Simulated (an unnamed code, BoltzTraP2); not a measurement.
**Strain and the band edges of KRbBr2 (invented, alpha-NaFeO2 type)**

Wanted: volume and shear deformation potentials of KRbBr2 (invented, alpha-NaFeO2 type), with elastic constants from the same runs. The cell was relaxed beforehand at this level; its volume lies 1.8 % over that of the starting entry.

Main program and level: unnamed code; DFT PBE, scalar-relativistic, plane waves, PAW.

## 1. Starting point

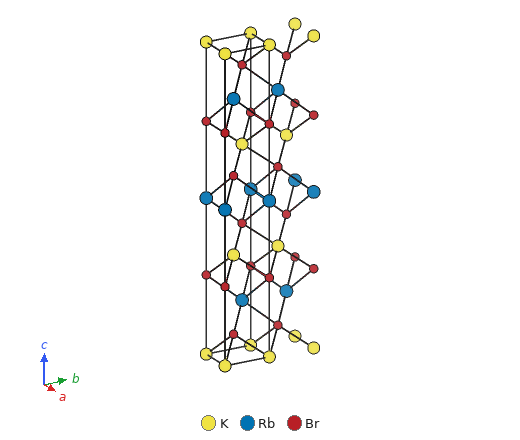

The cell as given, slightly off an axis (potassium yellow, rubidium blue, bromine red). 1×2×1 cells are drawn. This picture shows the conventional cell, with its axes. Bonds to atoms that aren't drawn are left out. Some periodic images of atoms are drawn too.

## 2. Tight relaxation

The runs that follow take small differences, which need a base closer to rest than an ordinary relaxation gives.

File input.yaml:

```yaml
crystal:
  lattice:
    - [2.4234317073, 1.3991691162, 7.9222997444]
    - [-2.4234317073, 1.3991691162, 7.9222997444]
    - [0.0, -2.7983377295, 7.9222998332]
  atoms:
    - { symbol: K, position: [1.0, 0.0, 0.0] }
    - { symbol: Rb, position: [0.5, 0.5, 0.5] }
    - { symbol: Br, position: [0.2538448734, 0.2538448734, 0.2538448734] }
    - { symbol: Br, position: [0.7461551266, 0.7461551266, 0.7461551266] }
kpoints:
  mp_grid: { grid: [6, 6, 6] }
hamiltonian:
  xc: pbe
scf:
  occupations: { method: fixed }
output:
  forces: true
  stress: true
  eigenvalues: true
relax:
  adjacent_minimum: "off"
  f_tol: 0.001
  max_steps: 60
  cell: { stress_tol: 0.01 }
```

Started as:

```bash
$ dft run input.yaml --threads 2 --pin off --max-ram 5120MiB --backend cpu --events-out ev --progress --plain --runs-dir out
```

Numbers of over 12 decimals in the logs are rounded to 6 here.

What it wrote:

```text
[...]
cell:  # Å, volume = 161.5389 Å³
    - [2.424635, 1.399864, 7.932201]
    - [-2.424635, 1.399864, 7.932201]
    - [0, -2.799727, 7.932201]
  atoms:
    - { symbol: K, position: [1.0, 1.1102230246251565e-16, 5.551115123125783e-17] }
    - { symbol: Rb, position: [0.500000, 0.500000, 0.500000] }
    - { symbol: Br, position: [0.253833, 0.253833, 0.253833] }
    - { symbol: Br, position: [0.746167, 0.746167, 0.746167] }
[key lines of the parts left out:]
SCF converged after 8 iterations
Free energy (F): -10378.564691 eV
Fermi energy:    0.778308 eV
P = ⅓ Tr σ = -0.0004 GPa (-0.004 kbar)
```

Wall time 10 s (2 threads of Arm Neoverse V2, shared host); peak memory 0.45 GiB.

The steps of the relaxation:

```csv
step,energy less that of the first step (eV),largest force component (eV/Å),pressure (GPa),volume (Å³)
1,0.0000,0.0002,0.03,161.18
2,0.0000,0.0001,0.02,161.33
3,0.0000,0.0002,0.00,161.54
4*,0.0000,0.0002,0.00,161.54
```

Relaxation steps marked * repeat the geometry before them on a plane-wave basis chosen anew for their cell, so energy and pressure can jump there.

The run keeps the 12 symmetry operations that it works with, so distortions that break them were not tested.

```csv
"conventional cell, symmetrised",before,after,change
a (Å),4.847,4.849,+0.0 %
b (Å),4.847,4.849,+0.0 %
c (Å),23.767,23.797,+0.1 %
volume (Å³/atom),40.29,40.38,+0.2 %
```

Final coordinates:

```xyz
4
Lattice="2.4246 1.3999 7.9322 -2.4246 1.3999 7.9322 0.0000 -2.7997 7.9322" Properties=species:S:1:pos:R:3 pbc="T T T"
K     2.4246    1.3999    7.9322
Rb    0.0000    0.0000   11.8983
Br    0.0000    0.0000    6.0404
Br    0.0000    0.0000   17.7562
```

This step gave:

```
free energy                         : -10378.5647 eV
pressure                            : -4.46e-4 GPa
energy per atom                     : -2594.6412 eV
volume per atom                     : 40.38 Å³
VBM k                               : 0, 0, 0
CBM k                               : 0, 0, 0
gap on the ground-state mesh        : 4.233 eV
direct gap on the ground-state mesh : 4.233 eV
```

The cell grew by 0.2 % in volume.

## 3. Effective masses

The curvature is taken from levels at small steps around each extremum, in 13 directions and at two step lengths.

File input.yaml:

```yaml
crystal:
  lattice:
    - [2.4246347581, 1.3998636981, 7.9322013412]
    - [-2.4246347581, 1.3998636981, 7.9322013412]
    - [0.0, -2.7997268927, 7.93220143]
  atoms:
    - { symbol: K, position: [1.0, 0.0, 0.0] }
    - { symbol: Rb, position: [0.5, 0.5, 0.5] }
    - { symbol: Br, position: [0.2538333412, 0.2538333412, 0.2538333412] }
    - { symbol: Br, position: [0.7461666588, 0.7461666588, 0.7461666588] }
kpoints:
  mp_grid: { grid: [6, 6, 6] }
hamiltonian:
  xc: pbe
scf:
  occupations: { method: gaussian, width: 0.01 }
  n_extra_bands: 10
output:
  eigenvalues: true
  eigenstates:
    kpoints:
      - [0.0, 0.0, 0.0]
      - [0.003087141, -0.003087141, 0.0]
      - [0.001782362, 0.001782362, -0.003564723]
      - [0.010099592, 0.010099592, 0.010099593]
      - [0.003443258, -0.000922618, -0.00252064]
      - [0.000922618, -0.003443258, 0.00252064]
      - [0.009324429, 0.004958552, 0.00714149]
      - [-0.004958552, -0.009324429, -0.00714149]
      [... 98 more points cut here ...]
checkpoint:
  read: start.run
  write: ck
  compress: false
  write_wavefunctions: false
  write_every: 100000
```

What it wrote:

```text
Warning: checkpoint.read: basis.xc_grid differs: saved 2, current 1 (points along each axis for each point of the dense box; where the key is left out runs that use forces, runs that use the stress, dielectric runs by a finite field, finite-displacement phonons, runs of phonons.displacement_patterns under a GGA or a meta-GGA, phonons by method: dfpt, dielectric runs by the response, runs on support functions, runs on [...]
[...]
--- Band table (eV; the first three rows and the last of 32) ---
  k-point 0: bands = [... 12 lower, 0.4764, 0.7725, 0.7725, 0.7783, 5.0118, 7.3249, 7.9929, 8.1848, ... 6 higher]
  k-point 1: bands = [... 12 lower, 0.4743, 0.4873, 0.7131, 0.7200, 5.5616, 7.4858, 7.8720, 8.2304, ... 6 higher]
  k-point 2: bands = [... 12 lower, 0.3202, 0.4723, 0.5760, 0.6174, 6.6740, 7.3080, 7.7213, 8.5192, ... 6 higher]
  k-point 31: bands = [... 12 lower, 0.6103, 0.6103, 0.6278, 0.6278, 6.1527, 6.2818, 7.7090, 8.3355, ... 6 higher]
[key lines of the parts left out:]
SCF converged after 2 iterations
Free energy (F): -10378.564886 eV
Fermi energy:    2.895054 eV
```

It took 9.4 s on 2 threads; peak memory 0.48 GiB; 19 s of CPU time.

Numbers from this step:

| Quantity | Value |
| --- | --- |
| free energy | -10378.5649 eV |
| gap | 4.234 eV |
| least direct gap at the extrema | 4.234 eV |

Principal masses from central differences at 0.008 and 0.03 1/Å; none where several bands meet, where no mass tensor could be fitted or where the gap at the point is too small for a parabola; none for the valence maximum, since another band lies close below it and the curvature changes within a few kT or between the two step lengths. Band extrema:

```csv
band,point,k1,k2,k3,valleys in the zone,degeneracy,E - E_VBM (eV),direct gap there (eV),m1 (m_e),m2 (m_e),m3 (m_e),DOS mass of one valley (m_e),conductivity mass (m_e),non-parabolicity (1/eV)
conduction,Γ,0,0,0,1,1,4.234,4.234,0.387,0.387,0.387,0.387,0.387,-
valence,Γ,0,0,0,1,1,0,4.234,-,-,-,-,-,-
```

The refined gap is 4.234 eV, within a few meV of the value on the ground-state mesh.

## 4. Strained cell: uniform, +0.5 %

Uniform scaling of the cell gives the volume potentials and the stiffness against it.

The cell differs from the one that the last finished run ended in (a 8.412 → 8.454 Å, b 8.412 → 8.454 Å, c 8.412 → 8.454 Å).

File input.yaml:

```yaml
crystal:
  lattice:
    - [2.4367579319, 1.4068630166, 7.9718623479]
    - [-2.4367579319, 1.4068630166, 7.9718623479]
    - [0.0, -2.8137255272, 7.9718624372]
  atoms:
    - { symbol: K, position: [1.0, 0.0, 0.0] }
    - { symbol: Rb, position: [0.5, 0.5, 0.5] }
    - { symbol: Br, position: [0.2538333412, 0.2538333412, 0.2538333412] }
    - { symbol: Br, position: [0.7461666588, 0.7461666588, 0.7461666588] }
kpoints:
  mp_grid: { grid: [6, 6, 6] }
hamiltonian:
  xc: pbe
scf:
  occupations: { method: gaussian, width: 0.01 }
  n_extra_bands: 7
output:
  forces: true
  stress: true
  eigenvalues: true
  eigenstates: { kpoints: [[0.0, 0.0, 0.0], [0.0, 0.0, 0.0]] }
  write_potential: true
  volumetric_format: npy
relax:
  adjacent_minimum: "off"
  f_tol: 0.002
  max_steps: 30
```

What it wrote:

```text
[...]
--- Relaxed structure (2 steps of the walk, 2 accepted, 0 SCFs on fresh bases) ---
  F+E_penalty+E_count = -10378.56328232 eV   max|allowed force component| = 9.535e-4 eV/Å
  atoms:
    - { symbol: K, position: [1.0, 0.0, 0.0] }
    - { symbol: Rb, position: [0.500000, 0.500000, 0.500000] }
    - { symbol: Br, position: [0.253796, 0.253796, 0.253796] }
    - { symbol: Br, position: [0.746204, 0.746204, 0.746204] }
[key lines of the parts left out:]
SCF converged after 4 iterations
Free energy (F): -10378.563282 eV
Fermi energy:    2.784088 eV
P = ⅓ Tr σ = -0.1823 GPa (-1.823 kbar)
```

The job ended after 6.4 s (2 threads; peak memory 0.46 GiB).

No atom moved by 0.005 Å in the relaxation.

From the run's Fermi level; bands 1 to 16 are filled. Levels at the listed points:

```csv
k1,k2,k3,band 14 (eV),band 15 (eV),band 16 (eV),band 17 (eV),band 18 (eV),band 19 (eV)
0,0,0,-2.104,-2.104,-2.099,2.099,4.412,5.098
0,0,0,-2.104,-2.104,-2.099,2.099,4.412,5.098
```

The pressure is -0.18 GPa.

## 5. Strained cell: uniform, -0.5 %

The opposite sign, so that central differences cancel the even orders.

The cell differs from the one that the last finished run ended in (a 8.454 → 8.370 Å, b 8.454 → 8.370 Å, c 8.454 → 8.370 Å).

input.yaml, as its differences from that of step 4:

```diff
@@ -2,5 +2,5 @@
   lattice:
-    - [2.4367579319, 1.4068630166, 7.9718623479]
-    - [-2.4367579319, 1.4068630166, 7.9718623479]
-    - [0.0, -2.8137255272, 7.9718624372]
+    - [2.4125115843, 1.3928643796, 7.8925403345]
+    - [-2.4125115843, 1.3928643796, 7.8925403345]
+    - [0.0, -2.7857282582, 7.8925404229]
   atoms:
```

What it wrote:

```text
[...]
Crystal: 4 atoms, lattice volume = 159.128 Å³
Basis set: ecut = 420 eV, 3009 PW (Γ), FFT grids on a1−a2, a2, −a2+a3, exchange–correlation on 72×120×72 points (8 copies of the dense FFT grid, shifted against one another)
Bands: 23, of which v1, the nominal top of the filled ones, is band 16 counted from 1 (15 counted from 0)
Symmetry: 12 space group operations
[...]
--- Relaxed structure (2 steps of the walk, 2 accepted, 0 SCFs on fresh bases) ---
  F+E_penalty+E_count = -10378.56323912 eV   max|allowed force component| = 9.930e-4 eV/Å
  atoms:
    - { symbol: K, position: [1.000000, 0.0, 0.0] }
    - { symbol: Rb, position: [0.500000, 0.500000, 0.5] }
    - { symbol: Br, position: [0.253880, 0.253880, 0.253880] }
    - { symbol: Br, position: [0.746120, 0.746120, 0.746120] }
[key lines of the parts left out:]
SCF converged after 4 iterations
Free energy (F): -10378.563239 eV
Fermi energy:    3.008820 eV
P = ⅓ Tr σ = 0.1961 GPa (1.961 kbar)
```

The job ended after 6.2 s (2 threads; peak memory 0.45 GiB).

No atom moved by 0.005 Å in the relaxation.

From the run's Fermi level; bands 1 to 16 are filled. Levels at the listed points:

```csv
k1,k2,k3,band 14 (eV),band 15 (eV),band 16 (eV),band 17 (eV),band 18 (eV),band 19 (eV)
0,0,0,-2.141,-2.141,-2.135,2.135,4.447,5.095
0,0,0,-2.141,-2.141,-2.135,2.135,4.447,5.095
```

The pressure is 0.20 GPa.

## 6. Strained cell: along x, +0.5 %

A stretch along x gives the potentials and stresses for that axis.

The cell differs from the one that the last finished run ended in (a 8.370 → 8.415 Å, b 8.370 → 8.415 Å, c 8.370 → 8.412 Å).

input.yaml, as its differences from that of step 5:

```diff
@@ -2,5 +2,5 @@
   lattice:
-    - [2.4125115843, 1.3928643796, 7.8925403345]
-    - [-2.4125115843, 1.3928643796, 7.8925403345]
-    - [0.0, -2.7857282582, 7.8925404229]
+    - [2.4367579319, 1.3998636981, 7.9322013412]
+    - [-2.4367579319, 1.3998636981, 7.9322013412]
+    - [0.0, -2.7997268927, 7.93220143]
   atoms:
```

What it wrote:

```text
[...]
Crystal: 4 atoms, lattice volume = 162.347 Å³
Basis set: ecut = 420 eV, 3175 PW (Γ), FFT grids on a1−a2, a2, −a2+a3, exchange–correlation on 72×120×72 points (8 copies of the dense FFT grid, shifted against one another)
Bands: 23, of which v1, the nominal top of the filled ones, is band 16 counted from 1 (15 counted from 0)
Symmetry: 4 space group operations
[...]
--- Relaxed structure (1 steps of the walk, 1 accepted, 0 SCFs on fresh bases) ---
  F+E_penalty+E_count = -10378.56441979 eV   max|allowed force component| = 9.715e-4 eV/Å
  atoms:
    - { symbol: K, position: [1.0, 0.0, 0.0] }
    - { symbol: Rb, position: [0.5, 0.5, 0.500000] }
    - { symbol: Br, position: [0.2538333412, 0.2538333412, 0.2538333412] }
    - { symbol: Br, position: [0.7461666588, 0.7461666588, 0.7461666588] }
[key lines of the parts left out:]
SCF converged after 6 iterations
Free energy (F): -10378.564420 eV
Fermi energy:    2.859518 eV
P = ⅓ Tr σ = -0.0623 GPa (-0.623 kbar)
```

Elapsed: 7.2 s, on 2 threads; peak memory 0.53 GiB.

Hardly anything moved in the relaxation; the energy changed by under 0.2 meV an atom.

From the run's Fermi level; bands 1 to 16 are filled. Levels at the listed points:

```csv
k1,k2,k3,band 14 (eV),band 15 (eV),band 16 (eV),band 17 (eV),band 18 (eV),band 19 (eV)
0,0,0,-2.123,-2.116,-2.109,2.109,4.423,5.107
0,0,0,-2.123,-2.116,-2.109,2.109,4.423,5.107
```

## 7. Strained cell: along x, -0.5 %

The opposite sign, so that central differences cancel the even orders.

The cell differs from the one that the last finished run ended in (γ 33.7 → 33.3°; other edges change by under 0.2 %).

input.yaml, as its differences from that of step 6:

```diff
@@ -2,4 +2,4 @@
   lattice:
-    - [2.4367579319, 1.3998636981, 7.9322013412]
-    - [-2.4367579319, 1.3998636981, 7.9322013412]
+    - [2.4125115843, 1.3998636981, 7.9322013412]
+    - [-2.4125115843, 1.3998636981, 7.9322013412]
     - [0.0, -2.7997268927, 7.93220143]
```

What it wrote:

```text
[...]
Crystal: 4 atoms, lattice volume = 160.731 Å³
Basis set: ecut = 420 eV, 3107 PW (Γ), FFT grids on a1−a2, a2, −a2+a3, exchange–correlation on 72×120×72 points (8 copies of the dense FFT grid, shifted against one another)
Bands: 23, of which v1, the nominal top of the filled ones, is band 16 counted from 1 (15 counted from 0)
Symmetry: 4 space group operations
[...]
--- Relaxed structure (1 steps of the walk, 1 accepted, 0 SCFs on fresh bases) ---
  F+E_penalty+E_count = -10378.56442754 eV   max|allowed force component| = 9.715e-4 eV/Å
  atoms:
    - { symbol: K, position: [1.0, 0.0, 0.0] }
    - { symbol: Rb, position: [0.5, 0.5, 0.500000] }
    - { symbol: Br, position: [0.2538333412, 0.2538333412, 0.2538333412] }
    - { symbol: Br, position: [0.7461666588, 0.7461666588, 0.7461666588] }
[key lines of the parts left out:]
SCF converged after 6 iterations
Free energy (F): -10378.564428 eV
Fermi energy:    2.932232 eV
P = ⅓ Tr σ = 0.0635 GPa (0.635 kbar)
```

The job ended after 7.1 s (2 threads; peak memory 0.52 GiB; 14 s of CPU time).

Hardly anything moved in the relaxation; the energy changed by under 0.2 meV an atom.

From the run's Fermi level; bands 1 to 16 are filled. Levels at the listed points:

```csv
k1,k2,k3,band 14 (eV),band 15 (eV),band 16 (eV),band 17 (eV),band 18 (eV),band 19 (eV)
0,0,0,-2.131,-2.125,-2.123,2.123,4.436,5.087
0,0,0,-2.131,-2.125,-2.123,2.123,4.436,5.087
```

(Part 1 of 2 ends here.)

[Launcher and loader lines and one remark on files are left out of these logs.]

[Logs are printed without paths, hosts, clocks, repeated set-up lines and the standing remarks that a program may print on its own settings, such as how far it seeks lower states.]

[Hosts, paths, dates, database ids (printed as entryN), source tags and the programs' standing remarks are cut or masked in the printed files.]
